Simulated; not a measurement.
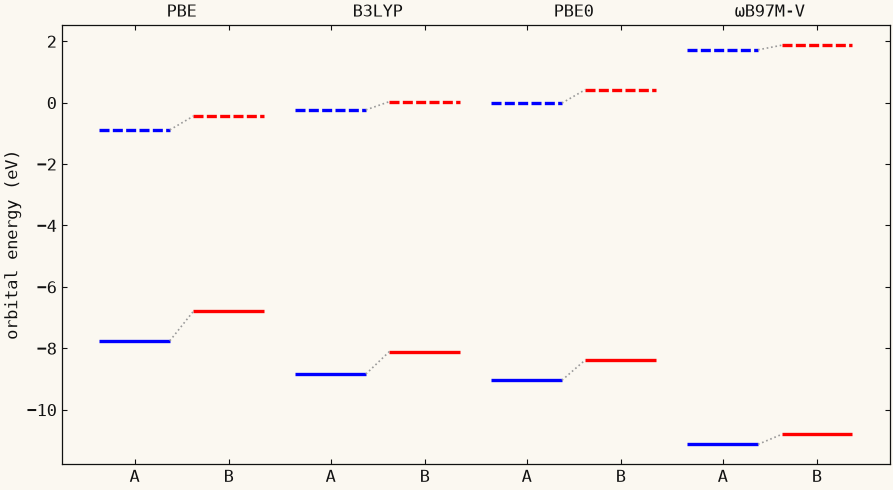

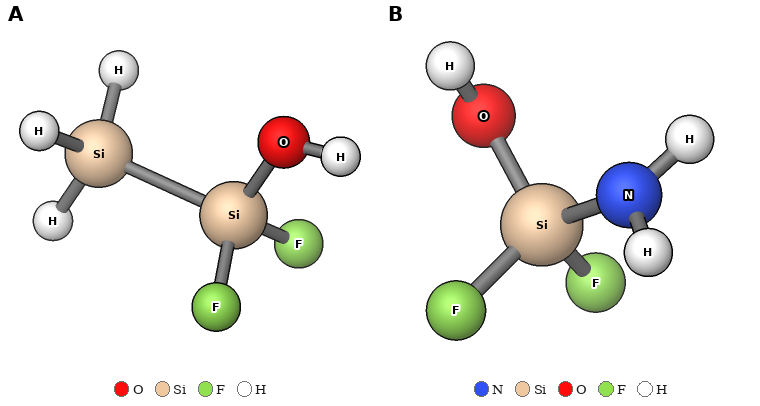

One change: A, Si₂H₄OF₂ (SMILES O[Si](F)(F)[SiH3]), becomes B, SiNH₃OF₂ (SMILES N[Si](O)(F)F). SiH₃ on Si is replaced by NH₂. HOMO (solid) and LUMO (dashed) computed in def2-TZVPP at PBE0-D4/def2-TZVP geometries, both minima by their frequencies, gas phase. Empty levels above zero depend strongly on the basis.

### What does the change do to HOMO and LUMO?

PBE: the HOMO rises by 0.96 eV, the LUMO rises by 0.45 eV, and the separation goes from 6.87 to 6.36 eV. B3LYP: the HOMO rises by 0.73 eV, the LUMO rises by 0.27 eV, and the separation goes from 8.60 to 8.14 eV. PBE0: the HOMO rises by 0.67 eV, the LUMO rises by 0.44 eV, and the separation goes from 9.03 to 8.80 eV. ωB97M-V: the HOMO rises by 0.32 eV, the LUMO rises by 0.15 eV, and the separation goes from 12.85 to 12.67 eV.

### Do the functionals agree on the effect?

They agree on the direction for both levels; the HOMO shift lies between 0.32 and 0.96 eV and the LUMO shift between 0.15 and 0.45 eV, while the separations themselves differ by up to 6.3 eV between functionals.
